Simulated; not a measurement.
# A two-dimensional sheet of ZrSe₂ of the 1T type: a line through a two-coordinate scan

How does the energy of a two-dimensional sheet of ZrSe₂ of the 1T type (3 atoms in the cell) vary with thickness: height of Se2 above Se3, all heights scaled alike, at lattice constant a of the sheet (both vectors scaled alike) = 3.880 Å?

Method: DFT PBE+D3(BJ), scalar-relativistic, plane waves, PAW.

20 further runs of the same task are left out: 20 set aside as unsound or not needed.

**1. Starting point**

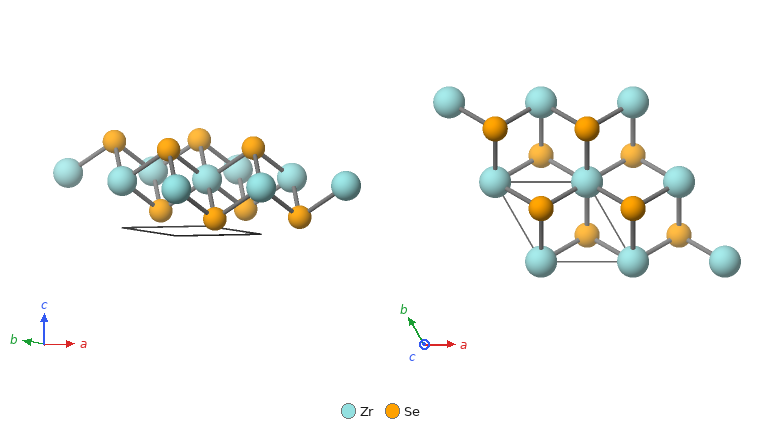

Start, viewed from the side (left, normal up) and from above (right); zirconium light teal, selenium orange; 2×2 surface cells, with atoms on the cell's edges repeated; the outline under the slab is one cell, and the vacuum is left out.

Structure file:

```xyz
3
Lattice="3.8800 0.0000 0.0000 -1.9400 3.3602 0.0000 0.0000 0.0000 32.0000" Properties=species:S:1:pos:R:3 pbc="T T T"
Zr    0.0000    0.0000   16.0000
Se    0.0000    2.2401   17.5245
Se    1.9400    1.1201   14.4755
```

This is the geometry of the first run shown, built on a cell relaxed beforehand with the same method.

**2. Plan of the line**

Atoms count from 1 in the order of the input.

The lattice constant and the thickness of a sheet are varied, nothing relaxed.

- lattice constant a of the sheet (both vectors scaled alike): 7 values from 3.567 to 3.942 Å
- thickness: height of Se2 above Se3, all heights scaled alike: 7 values from 2.980 to 3.395 Å

Nothing else is relaxed. Points are written as (first, second).

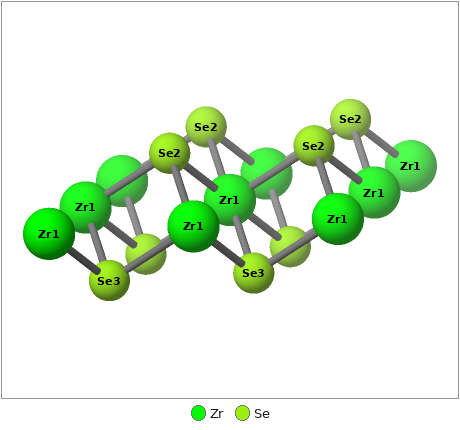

The geometry at (3.880 Å, 3.049 Å).

**3. Point (3.880 Å, 3.049 Å)**

The sheet is isolated along c: the input cuts the Coulomb interaction between periodic copies.

input.yaml reads:

```yaml
crystal:
  lattice:
    - [3.88, 0.0, 0.0]
    - [-1.94, 3.3601785667, 0.0]
    - [0.0, 0.0, 32.0]
  atoms:
    - { symbol: Zr, position: [0.0, 0.0, 0.5] }
    - { symbol: Se, position: [0.3333333333, 0.6666666667, 0.547640625] }
    - { symbol: Se, position: [0.6666666667, 0.3333333333, 0.452359375] }
  periodic: [true, true, false]
basis:
  ecutwfc: 420
kpoints:
  mp_grid: { grid: [12, 12, 1] }
hamiltonian:
  xc: pbe
  dispersion: d3bj
scf:
  occupations: { method: gaussian, width: 0.02 }
output:
  forces: true
  stress: true
  eigenvalues: true
```

The run is started by

```console
$ dft run input.yaml --threads 1 --pin off --max-ram 3072MiB --backend cpu --events-out ev --progress --plain --runs-dir out
```

Standard output:

```text
Warning: RAYON_NUM_THREADS=1 ignored (pool sized by the plan → 1); use --threads N
Engine: dft, aarch64-unknown-linux-gnu
Pseudopotentials: kind: paw
Pseudopotential: Zr, paw, valence charge 12, recommended cutoff 420 eV (normal), Zr.paw
Pseudopotential: Se, paw, valence charge 16, recommended cutoff 420 eV (normal), Se.paw
Functional definition: PBE
  parameter kappa = 0.804
  parameter beta = 0.06672455060314922
  exchange = pbe_x(kappa = kappa, mu = beta*pi^2/3)
  correlation = pbe_c(beta = beta)
Crystal: 3 atoms, lattice volume = 417.200 Å³
Basis set: ecut = 420 eV, 8207 PW (Γ), exchange–correlation on 54×54×432 points (8 copies of the dense FFT grid, shifted against one another)
Bands: 27, of which v1, the nominal top of the filled ones, is band 22 counted from 1 (21 counted from 0)
Symmetry: 12 space group operations
Space group: P-3m1 (ITA 164), of the structure as read, at distance tolerance 7.5e-5 Å
k-points: 19 of 144
Non-local potential: Zr, projectors of the file, l = 0: 3, l = 1: 2, l = 2: 2, l = 3: 2
Non-local potential: Se, projectors of the file, l = 0: 2, l = 1: 2, l = 2: 3, l = 3: 1
PAW form: soft (Blöchl's): semilocal exchange-correlation on the pseudo side does not see the compensation charge
PAW one-centre angular grid: Zr, 590 points (default); XC on 64 Gauss nodes
PAW one-centre angular grid: Se, 590 points (default); XC on 64 Gauss nodes
Initial density: superposition of atomic densities (neutral atoms: chi_scale 0, normalization atom), corrected by the library's trained network
Initial wavefunctions: pseudopotential atomic-orbital guess
Functional: x = pbe(κ = 0.804, μ = 0.2195149727645171), c = pbe(β = 0.06672455060314922)
SCF iter   1: F=—  HF=-15126.810578 eV  |F-HF|=—  |Δ(HF+E_count)|=         —  Δρ=7.60e-4  dr2=2.22e-3  ethr=1.77e-3  ⟨swp⟩=11.8  Hψ=2974  notcnv=0
preconditioner: auto → Resta (q_TF=auto, 1.875 Å⁻¹)  ε∞=1.9  [insulator: Δε(μ)=0.778 eV  Ē_g=7.632 eV  σ=0.020 eV  W_gap=1.00  n_scr=24 (ndim 8)  ℏωp=7.3 eV  f_vac=0.790  D(μ)=0.00/eV (n_scr^D=0)  ε∞_Penn≈1.9  vacuum switching on, ρ_ref=4.2e-3 e/Å³]
SCF iter   2: F=—  HF=-15126.805620 eV  |F-HF|=—  |Δ(HF+E_count)|=   4.96e-3  Δρ=3.97e-4  dr2=1.50e-3  ethr=5.04e-6  ⟨swp⟩=3.9  Hψ=1542  notcnv=0  defer=19
SCF iter   3: F=—  HF=-15126.805714 eV  |F-HF|=—  |Δ(HF+E_count)|=   9.40e-5  Δρ=2.40e-4  dr2=1.93e-4  ethr=3.42e-6  ⟨swp⟩=2.4  Hψ=700  notcnv=0  defer=19
SCF iter   4: F=—  HF=-15126.806137 eV  |F-HF|=—  |Δ(HF+E_count)|=   4.22e-4  Δρ=8.36e-5  dr2=3.43e-5  ethr=4.38e-7  ⟨swp⟩=3.2  Hψ=809  notcnv=0  defer=19
SCF iter   5: F=—  HF=-15126.806301 eV  |F-HF|=—  |Δ(HF+E_count)|=   1.64e-4  Δρ=2.08e-5  dr2=4.02e-6  ethr=7.79e-8  ⟨swp⟩=3.1  Hψ=926  notcnv=0  defer=19
SCF iter   6: F=—  HF=-15126.806302 eV  |F-HF|=—  |Δ(HF+E_count)|=   6.64e-7  Δρ=4.16e-6  dr2=1.28e-7  ethr=9.14e-9  ⟨swp⟩=3.3  Hψ=888  notcnv=0  defer=19
SCF iter   7: F=-15126.806302 eV  HF=-15126.806302 eV  |F-HF|=8.52e-8  |Δ(HF+E_count)|=   2.50e-7  Δρ=1.09e-6  dr2=6.34e-9  ethr=2.27e-10  ⟨swp⟩=14.5  Hψ=2632  notcnv=0
SCF 1 converged in 7 iterations: F = -15126.806302 eV  dr2 = 6.34e-9
SCF converged after 7 iterations
Free energy (F): -15126.806302 eV
Harris-Foulkes:  -15126.806302 eV  (|F-HF|=8.52e-8)
Internal energy: -15126.806302 eV  (E = F + TS)
E sigma→0 (E₀):  -15126.806302 eV
Fermi energy:    -5.422231 eV
--- Per-component energies (eV) ---
  E_band       = -1525.906078
  E_kinetic    = 568.392114
  E_local      = -91723.116304  (includes V_loc(G=0)·N_el)
  E_nonlocal   = -1114.212547
  E_hartree    = 45385.409802
  E_xc         = -370.364220
  E_vxc        = -387.495265  (∫ρ·V_xc dr)
  E_paw        = -6775.228977  (= ΣΔE_a)
  E_vpaw       = 359.708507  (= ΣTr[D̂ρ^β])
  E_aug_tail   = -0.001161  (compensation charges beyond the density's cutoff)
  E_ewald      = 38903.088945
  E_disp       = -0.773955  (pairwise vdW)
  E_smearing   = -0.000000  (= −TS)
  E_closure    = -0.000000  (closes the sum)
  Σ components = -15126.806302   (vs F -15126.806302, Δ=0.00e0)
--- Forces (eV/Å), atoms counted from 1 ---
  atom   1  Zr     0.00000000    -0.00000000     0.00000000
  atom   2  Se     0.00000000     0.00000000     0.11127539
  atom   3  Se     0.00000000    -0.00000000    -0.11127539
  max |Σ_I F_I| component: 2.63e-30 eV/Å
--- 2D stress c σ (N/m, compression-positive) ---
       -2.096602       0.000000       0.000000
        0.000000      -2.096602       0.000000
        0.000000       0.000000       0.000000
  P = ½ c Tr σ = -2.0966 N/m
--- Band table (eV; the first three rows and the last of 19) ---
  k-point 0: bands = ["-55.2362", "-52.4336", "-52.4336", "-52.4333", "-52.4333", "-52.4266", "-52.4266", "-52.4262", "-52.4262", "-52.4227", "-52.4226", "-33.2620", "-33.1647", "-33.1647", "-18.5269", "-17.6029", "-9.5361", "-8.3599", "-8.3599", "-6.6346", "-5.8189", "-5.8189", "-4.6352", "-4.6352", "-3.8480", "-1.2010", "-1.1419"]
  k-point 1: bands = ["-55.2357", "-52.4336", "-52.4335", "-52.4334", "-52.4333", "-52.4266", "-52.4266", "-52.4262", "-52.4262", "-52.4227", "-52.4226", "-33.2597", "-33.1746", "-33.1668", "-18.4709", "-17.6058", "-9.4588", "-8.5062", "-8.3241", "-6.4818", "-6.3425", "-6.0526", "-4.5451", "-4.3760", "-3.7046", "-1.6208", "-1.2068"]
  k-point 2: bands = ["-55.2344", "-52.4335", "-52.4334", "-52.4333", "-52.4331", "-52.4266", "-52.4266", "-52.4262", "-52.4261", "-52.4227", "-52.4226", "-33.2535", "-33.2016", "-33.1726", "-18.3144", "-17.6130", "-9.2503", "-8.7714", "-8.2350", "-7.2810", "-6.4418", "-6.2566", "-4.5974", "-3.9315", "-3.4266", "-2.0928", "-1.3135"]
  k-point 18: bands = ["-55.2283", "-52.4333", "-52.4332", "-52.4332", "-52.4313", "-52.4264", "-52.4264", "-52.4261", "-52.4261", "-52.4224", "-52.4224", "-33.2647", "-33.2647", "-33.2235", "-17.5549", "-17.5549", "-9.0510", "-9.0406", "-9.0406", "-7.6650", "-7.6650", "-7.5343", "-4.0629", "-3.2901", "-3.2901", "-1.4048", "-1.4048"]
```

Run time: 12 s. Hardware: 1 thread of Arm Neoverse V2, shared host; peak memory 0.66 GiB.

Read from this run: gap on the mesh 0.79 eV; ionisation potential 5.82 eV; electron affinity 5.03 eV.

**4. The run at (3.880 Å, 3.119 Å)**

Changes to input.yaml since step 3:

```diff
@@ -7,4 +7,4 @@
     - { symbol: Zr, position: [0.0, 0.0, 0.5] }
-    - { symbol: Se, position: [0.3333333333, 0.6666666667, 0.547640625] }
-    - { symbol: Se, position: [0.6666666667, 0.3333333333, 0.452359375] }
+    - { symbol: Se, position: [0.3333333333, 0.6666666667, 0.548734375] }
+    - { symbol: Se, position: [0.6666666667, 0.3333333333, 0.451265625] }
   periodic: [true, true, false]
```

The run is started by

```console
$ dft run input.yaml --threads 1 --pin off --max-ram 3072MiB --backend cpu --events-out ev --progress --plain --runs-dir out
```

Standard output:

```text
Warning: RAYON_NUM_THREADS=1 ignored (pool sized by the plan → 1); use --threads N
Engine: dft, aarch64-unknown-linux-gnu
Pseudopotentials: kind: paw
Pseudopotential: Zr, paw, valence charge 12, recommended cutoff 420 eV (normal), Zr.paw
Pseudopotential: Se, paw, valence charge 16, recommended cutoff 420 eV (normal), Se.paw
Functional definition: PBE
  parameter kappa = 0.804
  parameter beta = 0.06672455060314922
  exchange = pbe_x(kappa = kappa, mu = beta*pi^2/3)
  correlation = pbe_c(beta = beta)
Crystal: 3 atoms, lattice volume = 417.200 Å³
Basis set: ecut = 420 eV, 8207 PW (Γ), exchange–correlation on 54×54×432 points (8 copies of the dense FFT grid, shifted against one another)
Bands: 27, of which v1, the nominal top of the filled ones, is band 22 counted from 1 (21 counted from 0)
Symmetry: 12 space group operations
Space group: P-3m1 (ITA 164), of the structure as read, at distance tolerance 7.5e-5 Å
k-points: 19 of 144
Non-local potential: Zr, projectors of the file, l = 0: 3, l = 1: 2, l = 2: 2, l = 3: 2
Non-local potential: Se, projectors of the file, l = 0: 2, l = 1: 2, l = 2: 3, l = 3: 1
PAW form: soft (Blöchl's): semilocal exchange-correlation on the pseudo side does not see the compensation charge
PAW one-centre angular grid: Zr, 590 points (default); XC on 64 Gauss nodes
PAW one-centre angular grid: Se, 590 points (default); XC on 64 Gauss nodes
Initial density: superposition of atomic densities (neutral atoms: chi_scale 0, normalization atom), corrected by the library's trained network
Initial wavefunctions: pseudopotential atomic-orbital guess
Functional: x = pbe(κ = 0.804, μ = 0.2195149727645171), c = pbe(β = 0.06672455060314922)
SCF iter   1: F=—  HF=-15126.805731 eV  |F-HF|=—  |Δ(HF+E_count)|=         —  Δρ=6.94e-4  dr2=1.66e-3  ethr=1.77e-3  ⟨swp⟩=11.8  Hψ=3037  notcnv=0
preconditioner: auto → Resta (q_TF=auto, 1.875 Å⁻¹)  ε∞=1.9  [insulator: Δε(μ)=0.694 eV  Ē_g=7.550 eV  σ=0.020 eV  W_gap=1.00  n_scr=24 (ndim 8)  ℏωp=7.3 eV  f_vac=0.787  D(μ)=0.00/eV (n_scr^D=0)  ε∞_Penn≈1.9  vacuum switching on, ρ_ref=4.1e-3 e/Å³]
SCF iter   2: F=—  HF=-15126.802010 eV  |F-HF|=—  |Δ(HF+E_count)|=   3.72e-3  Δρ=3.56e-4  dr2=1.05e-3  ethr=3.78e-6  ⟨swp⟩=3.8  Hψ=1465  notcnv=0  defer=19
SCF iter   3: F=—  HF=-15126.802284 eV  |F-HF|=—  |Δ(HF+E_count)|=   2.74e-4  Δρ=2.25e-4  dr2=2.33e-4  ethr=2.39e-6  ⟨swp⟩=2.4  Hψ=704  notcnv=0  defer=19
SCF iter   4: F=—  HF=-15126.802601 eV  |F-HF|=—  |Δ(HF+E_count)|=   3.17e-4  Δρ=1.07e-4  dr2=5.98e-5  ethr=5.30e-7  ⟨swp⟩=2.4  Hψ=679  notcnv=0  defer=19
SCF iter   5: F=—  HF=-15126.802841 eV  |F-HF|=—  |Δ(HF+E_count)|=   2.40e-4  Δρ=2.98e-5  dr2=7.82e-6  ethr=1.36e-7  ⟨swp⟩=2.8  Hψ=733  notcnv=0  defer=19
SCF iter   6: F=—  HF=-15126.802844 eV  |F-HF|=—  |Δ(HF+E_count)|=   3.13e-6  Δρ=4.37e-6  dr2=1.03e-7  ethr=2.27e-10  ⟨swp⟩=13.3  Hψ=3334  notcnv=0
SCF iter   7: F=-15126.802844 eV  HF=-15126.802844 eV  |F-HF|=5.03e-8  |Δ(HF+E_count)|=   2.97e-7  Δρ=1.13e-6  dr2=1.07e-8  ethr=2.27e-10  ⟨swp⟩=5.1  Hψ=1923  notcnv=0
SCF 1 converged in 7 iterations: F = -15126.802844 eV  dr2 = 1.07e-8
SCF converged after 7 iterations
Free energy (F): -15126.802844 eV
Harris-Foulkes:  -15126.802844 eV  (|F-HF|=5.03e-8)
Internal energy: -15126.802844 eV  (E = F + TS)
E sigma→0 (E₀):  -15126.802844 eV
Fermi energy:    -5.439984 eV
--- Per-component energies (eV) ---
  E_band       = -1525.673883
  E_kinetic    = 567.147030
  E_local      = -91315.436875  (includes V_loc(G=0)·N_el)
  E_nonlocal   = -1114.056224
  E_hartree    = 45182.047157
  E_xc         = -369.884442
  E_vxc        = -386.855555  (∫ρ·V_xc dr)
  E_paw        = -6775.356097  (= ΣΔE_a)
  E_vpaw       = 359.437629  (= ΣTr[D̂ρ^β])
  E_aug_tail   = -0.001164  (compensation charges beyond the density's cutoff)
  E_ewald      = 38699.506315
  E_disp       = -0.768543  (pairwise vdW)
  E_smearing   = -0.000000  (= −TS)
  E_closure    = -0.000000  (closes the sum)
  Σ components = -15126.802844   (vs F -15126.802844, Δ=0.00e0)
--- Forces (eV/Å), atoms counted from 1 ---
  atom   1  Zr     0.00000000     0.00000000     0.00000000
  atom   2  Se     0.00000000     0.00000000    -0.20846121
  atom   3  Se    -0.00000000    -0.00000000     0.20846121
  max |Σ_I F_I| component: 5.55e-17 eV/Å
--- 2D stress c σ (N/m, compression-positive) ---
       -2.804141       0.000000       0.000000
        0.000000      -2.804141       0.000000
        0.000000       0.000000       0.000000
  P = ½ c Tr σ = -2.8041 N/m
--- Band table (eV; the first three rows and the last of 19) ---
  k-point 0: bands = ["-55.2836", "-52.4343", "-52.4343", "-52.4341", "-52.4341", "-52.4281", "-52.4281", "-52.4278", "-52.4278", "-52.4249", "-52.4248", "-33.2942", "-33.2030", "-33.2030", "-18.4591", "-17.6062", "-9.5136", "-8.2289", "-8.2289", "-6.6648", "-5.7930", "-5.7930", "-4.6218", "-4.6218", "-3.9397", "-1.2939", "-1.2939"]
  k-point 1: bands = ["-55.2832", "-52.4343", "-52.4342", "-52.4341", "-52.4340", "-52.4281", "-52.4281", "-52.4277", "-52.4277", "-52.4249", "-52.4248", "-33.2920", "-33.2125", "-33.2050", "-18.4048", "-17.6064", "-9.4360", "-8.3873", "-8.1957", "-6.5095", "-6.3173", "-6.0208", "-4.5437", "-4.3709", "-3.7918", "-1.7324", "-1.3501"]
  k-point 2: bands = ["-55.2819", "-52.4342", "-52.4341", "-52.4340", "-52.4338", "-52.4281", "-52.4280", "-52.4277", "-52.4277", "-52.4248", "-52.4247", "-33.2861", "-33.2385", "-33.2107", "-18.2531", "-17.6064", "-9.2256", "-8.6716", "-8.1149", "-7.2500", "-6.4009", "-6.2995", "-4.6156", "-3.9400", "-3.5046", "-2.1744", "-1.4392"]
  k-point 18: bands = ["-55.2757", "-52.4340", "-52.4339", "-52.4339", "-52.4322", "-52.4279", "-52.4279", "-52.4277", "-52.4277", "-52.4245", "-52.4245", "-33.2993", "-33.2993", "-33.2573", "-17.5168", "-17.5168", "-9.0001", "-8.9769", "-8.9769", "-7.6730", "-7.6730", "-7.5470", "-4.0133", "-3.3396", "-3.3396", "-1.4755", "-1.4755"]
```

It took 14 s on 1 thread of Arm Neoverse V2, shared host; peak memory 0.66 GiB.

Read from this run: gap on the mesh 0.71 eV; ionisation potential 5.79 eV; electron affinity 5.09 eV.

(Part 1 of 2 ends here.)
